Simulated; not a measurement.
# The potential across three layers of 1T-MgBr₂

Three layers of 1T-MgBr₂ between vacuum on both sides (PBE-D3(BJ), 12 × 12 k-points in the plane). The curve is the electrostatic potential energy of an electron, averaged over planes parallel to the surface; zero is the valence edge.

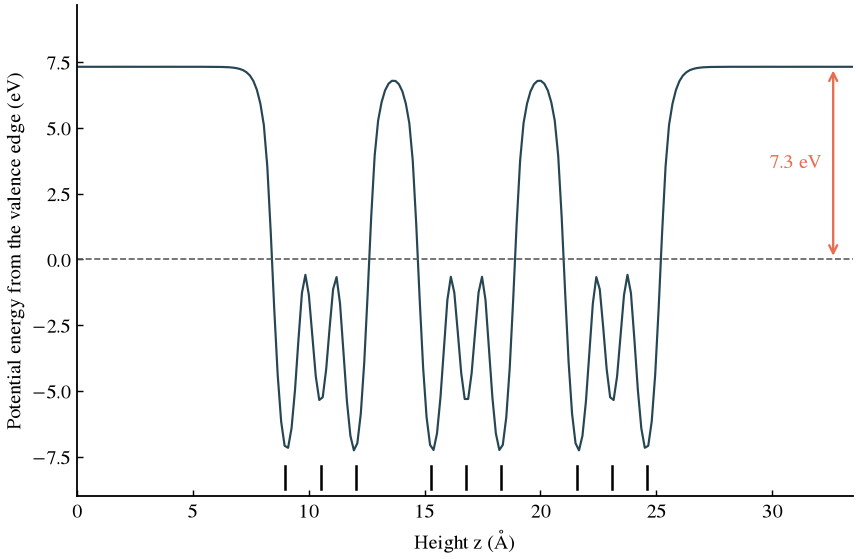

Away from the layers the potential is flat, and its height above the valence edge is the ionisation energy: 7.3 eV on both faces. The ticks at the foot mark the nine atomic layers, 15.6 Å from the first to the last. Near the atoms the curve depends on how their cores are smoothed; only its flat parts count here. PBE puts the valence edge too high as a rule, so measured ionisation energies tend to be larger.

Values given without a source come from calculations.

Cost of the run (SCF, bands and DOS, PBE-D3(BJ), MgBr2, 9 atoms, k-mesh 12×12×1, cutoff 420 eV): 41 s of wall time on 4 threads of Intel Xeon at 2.50GHz (Skylake/Cascade Lake), shared host.
